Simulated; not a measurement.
SiH$_{4}$BrCl: several calculations on one system

Part 1: Relaxation

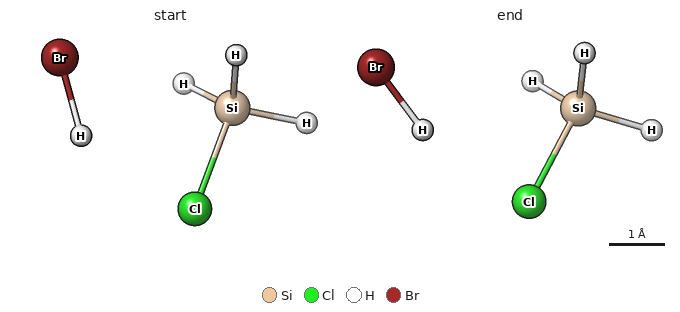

The structure of SiH4BrCl before (left) and after (right) a relaxation, at one scale.

A ball-and-stick model, seen at a tilt.

The run was meant to prepare an end point of a later path (reaction) calculation, from a guessed geometry; whether the relaxed structure still is that end point isn't judged here.

Level of theory: RKS PBE/def2-SVP. (no spin polarisation; force threshold 0.03 eV/Å; at most 50 steps)

> What changed between the two?

The Br atom moves most after the best rigid fit: 0.53 Å. By element the largest moves are Br 0.53 Å, H 0.18 Å, Cl 0.17 Å, Si 0.12 Å. Near-neighbour distances that change, for instance: Br–Si 3.518 → 4.073 Å, Br–H 1.506 → 1.446 Å, Cl–Si 2.121 → 2.101 Å. Among the angles between lasting bonds that change: Cl–Si–H 105.1° → 107.1°, H–Si–H 113.3° → 111.3°. Over 6 geometry steps the energy falls by 2.42 kcal/mol. Largest force component: 1 eV/Å at the start, 0.015 eV/Å at the end. Cost: 10 s on 2 threads of Arm Neoverse V2, on a shared host, peak memory 0.13 GiB.

Limits of the set-up: the start holds two separate molecules, 2.6 Å apart at their closest, whose relative position is a soft coordinate and is computed without a dispersion correction.

Part 2: Relaxation

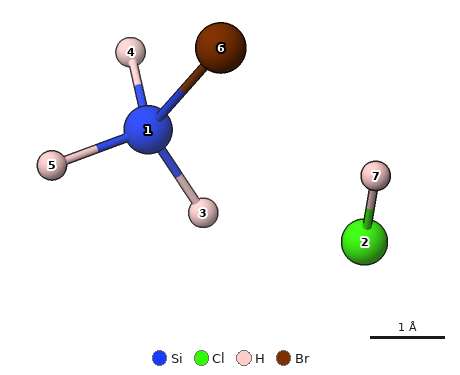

This is the input geometry for a relaxation of SiH₄BrCl. A ball-and-stick model, seen from a free direction.

The run was meant to prepare an end point of a later path (reaction) calculation, from a guessed geometry; whether the relaxed structure still is that end point isn't judged here.

Level of theory: RKS PBE/def2-SVP.

The input:
```yaml
crystal:
  periodic: [false, false, false]
  atoms:
    - { symbol: Si, position_ang: [-0.44869, 0.0, -0.429062] }
    - { symbol: Cl, position_ang: [0.270416, 0.0, 2.849259] }
    - { symbol: H, position_ang: [0.768383, 0.0, 0.415874] }
    - { symbol: H, position_ang: [-0.475341, 1.228926, -1.288836] }
    - { symbol: H, position_ang: [-0.475341, -1.228926, -1.288836] }
    - { symbol: Br, position_ang: [-2.474411, 0.0, 0.65326] }
    - { symbol: H, position_ang: [-1.056216, 0.0, 3.006939] }
basis:
  gaussian: { orbitals: def2-SVP }
hamiltonian:
  xc: pbe
relax:
  f_tol: 0.03
  max_steps: 50
```

Command:
```bash
dft run input.yaml --threads 2 --pin off --max-ram 3072MiB --backend cpu --events-out ev --progress --plain --runs-dir out
```

### Where does the relaxation end?

The atom that moves furthest after the best rigid fit is Cl2 (0.67 Å). Largest moves by element: Cl 0.67 Å, H 0.30 Å, Si 0.15 Å, Br 0.12 Å. Among the contacts that change: Si1–Br6 2.297 → 2.261 Å, Cl2–H7 1.336 → 1.307 Å, Si1–H3 1.482 → 1.496 Å. Bond angles that change, for instance: H3–Si1–Br6 117.1° → 107.5°, H4–Si1–Br6 104.7° → 107.8°. The energy falls by 6.97 kcal/mol in 6 accepted moves (7 points after the start). Largest force component: 0.97 eV/Å at the start, 0.028 eV/Å at the end. The line search rejected the trial step at point 5 of the run, counted from 0. The run took 11 s on 2 threads of Arm Neoverse V2, with other jobs on the host, peak memory 0.13 GiB.

Final geometry:

```xyz
7

Si   -0.4919    0.0000   -0.5709
Cl    0.1911    0.0000    3.5164
H     0.6808    0.0000    0.3582
H    -0.5158    1.2324   -1.4226
H    -0.5158   -1.2324   -1.4226
Br   -2.3634    0.0000    0.6983
H    -0.8762    0.0000    2.7620
```

The end point in the same view:

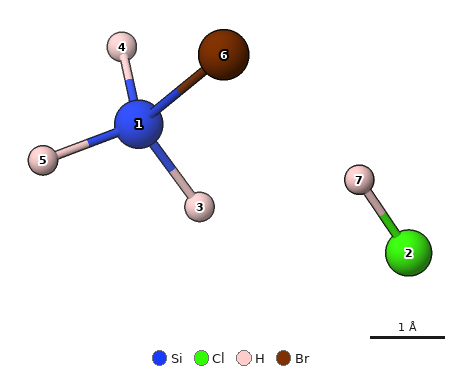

Limits of the set-up: the start holds two separate molecules, 2.5 Å apart at their closest, whose relative position is a soft coordinate and is computed without a dispersion correction.

Part 3: Path

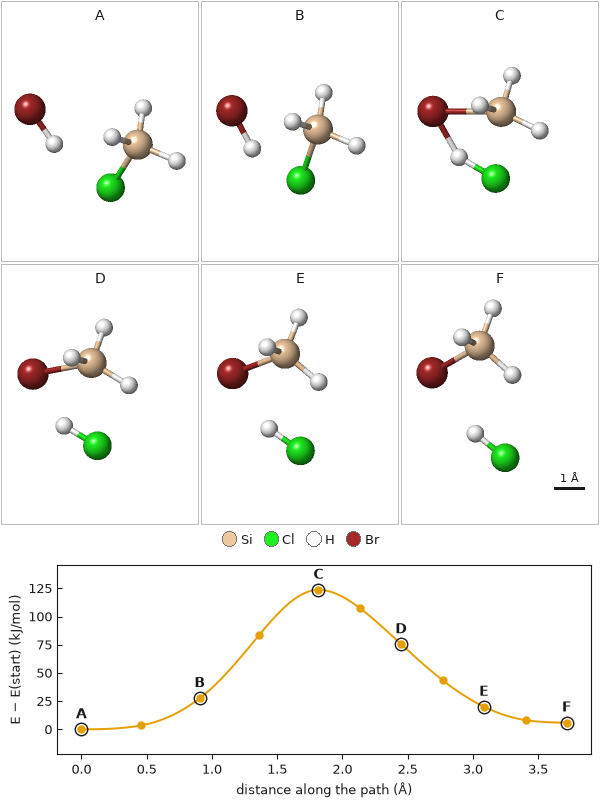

A search for the minimum-energy path of SiH4BrCl, made up at the start of SiH3Cl and HBr by the nudged elastic band. Images are numbered from 0 (start) to 10 (end). Frames A to F are images 0, 2, 4, 6, 8, 10. Style: ball-and-stick. Shown at a tilt.

Theory: RKS PBE/def2-SVP. Set-up: 9 movable images; climbing image; force threshold 0.05 eV/Å; iteration limit 60; starting path through a guess of the saddle point.

### Describe the mechanism and the energy profile.

The highest point, image 4, lies 123.6 kJ/mol above the start and 117.6 kJ/mol above the end; the end is at +6.0 kJ/mol relative to the start. Breaking: Br–H (1.45 → 2.54 Å), Cl–Si (2.10 → 4.14 Å). Forming: Cl–H (2.43 → 1.31 Å), Br–Si (4.07 → 2.26 Å). The band converged in 18 iterations. The largest component of the band force went from 6 to 0.049 eV/Å. The climbing image converged on the top of the path. Its vibrational analysis gives 2 imaginary modes over 30i cm⁻¹, so it isn't confirmed as a transition state.

Limits of the set-up: the start holds two separate molecules, 2.4 Å apart at their closest, whose relative position is a soft coordinate and is computed without a dispersion correction.
